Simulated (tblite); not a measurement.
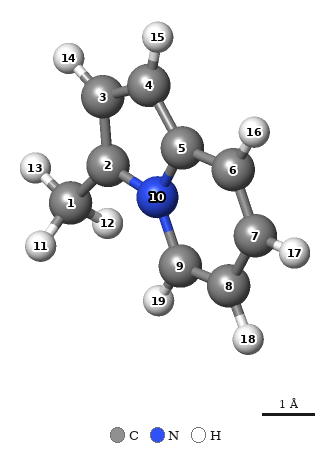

Starting structure of C₉H₉N. A ball-and-stick model, seen from a free direction.

Computed with tblite, GFN2-xTB geometry optimisation, gas phase.

```xyz
19

C     2.4853   -0.8373   -0.4017
C     1.3996    0.1814   -0.2164
C     1.5102    1.5534   -0.1723
C     0.2047    2.0896    0.0274
C    -0.6591    1.0120    0.1377
C    -2.0685    0.8971    0.3346
C    -2.6307   -0.3193    0.3785
C    -1.8379   -1.5284    0.2285
C    -0.5142   -1.4297    0.0302
N     0.0704   -0.1627   -0.0139
H     2.2792   -1.4414   -1.2937
H     2.5423   -1.5008    0.4691
H     3.4453   -0.3495   -0.5209
H     2.4186    2.1255   -0.2966
H    -0.0696    3.1352    0.1132
H    -2.6640    1.7966    0.4688
H    -3.6990   -0.4266    0.5423
H    -2.3437   -2.5003    0.2673
H     0.1213   -2.2853   -0.0896
```

What does the optimiser find from here?

Answer. Over 22 geometry steps the energy falls by 0.131 eV. H18 moves most after the best rigid fit: 0.055 Å. Largest moves by element: H 0.055 Å, C 0.044 Å, N 0.017 Å. Among the contacts that change: C7–C8 1.454 → 1.416 Å, C9–N10 1.396 → 1.361 Å, C2–N10 1.388 → 1.358 Å, C3–C4 1.425 → 1.397 Å. The run took 0.25 s on 1 thread of Arm Neoverse N1 (shared host).

History of the run:

| step | E − E(0), eV |
| --- | --- |
| 0 | 0.0000 |
| 1 | -0.0812 |
| 2 | -0.0994 |
| 3 | -0.1181 |
| 4 | -0.1246 |
| 5 | -0.1264 |
| 6 | -0.1278 |
| 7 | -0.1291 |
| 8 | -0.1298 |
| 9 | -0.1301 |
| 10 | -0.1303 |
| 11 | -0.1304 |
| 12 | -0.1304 |
| 13 | -0.1305 |
| 14 | -0.1305 |
| 15 | -0.1305 |
| 16 | -0.1306 |
| 17 | -0.1306 |
| 18 | -0.1307 |
| 19 | -0.1307 |
| 20 | -0.1307 |
| 21 | -0.1308 |
| 22 | -0.1308 |

Final geometry:

```xyz
19

C     2.4592   -0.8464   -0.3972
C     1.3907    0.1712   -0.2035
C     1.4816    1.5494   -0.1732
C     0.2055    2.0773    0.0360
C    -0.6682    1.0064    0.1336
C    -2.0539    0.8933    0.3380
C    -2.6359   -0.3387    0.3854
C    -1.8381   -1.4977    0.2272
C    -0.5000   -1.3885    0.0293
N     0.0874   -0.1621   -0.0180
H     2.2694   -1.4531   -1.2843
H     2.5279   -1.5143    0.4631
H     3.4148   -0.3452   -0.5213
H     2.3890    2.1097   -0.2926
H    -0.0590    3.1131    0.1093
H    -2.6310    1.7975    0.4535
H    -3.6980   -0.4451    0.5414
H    -2.2962   -2.4730    0.2632
H     0.1451   -2.2441   -0.0972
```

After the run, drawn alike:

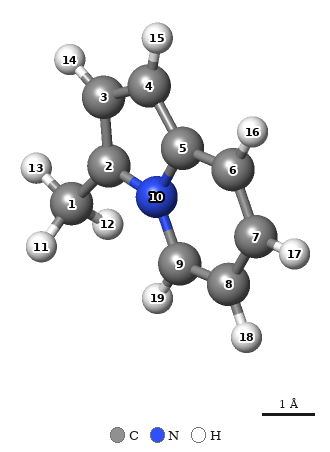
